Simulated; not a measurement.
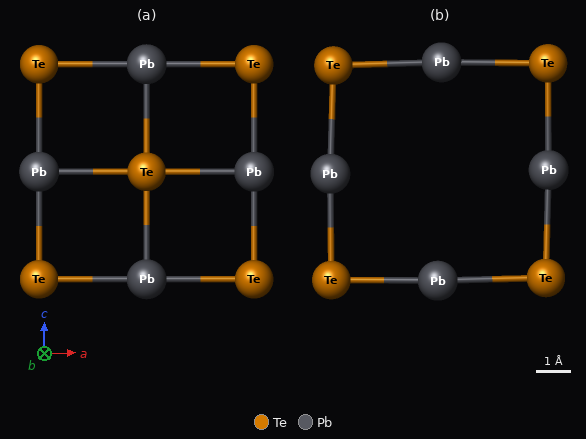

Left: perfect TePb. Right: the same region with one point defect, after relaxing the atoms in a supercell of 64 sites. The picture is a ball-and-stick view of the atoms within 6.0 Å of one point, in a slice 4.2 Å thick across the line of sight, seen along the b axis.

Theory: DFT, PBEsol, PAW, plane waves. Settings: plane-wave cutoff 420 eV; k-point mesh 1 × 1 × 1; mesh shifted by (0.25, 0.25, 0.25); collinear spin. Fermi-Dirac smearing of 0.01 eV. A uniform background neutralises the charged cell. The axes drawn are those of the host's conventional cell.

What kind of defect was made?

A tellurium atom is taken out (a vacancy).

The charge state of the cell is +1.

How does the lattice respond?

Around the empty Te site the host had 6 Pb at 3.22 Å; after relaxation the nearest atoms are 6 Pb at 3.26 to 3.28 Å. Of the host's atoms, a lead atom moves furthest from its site, by 0.10 Å. The cell's net moment is 1.00 μB.

Limits of the set-up: the cell is charged, on a uniform background, and energies carry no finite-size correction.

Run time: the PBEsol relaxation behind this (63 atoms in its input) took 50 s (wall time) on one NVIDIA H100 GPU, with 11 threads of AMD EPYC 7R13. Command: `dft run in.yaml --threads 11 --pin off --max-ram 161500MiB --runs-dir r --events-out ev --progress --plain --backend cuda --devices 0, --max-vram 75GiB`. The machine was shared, and the program was a development build.
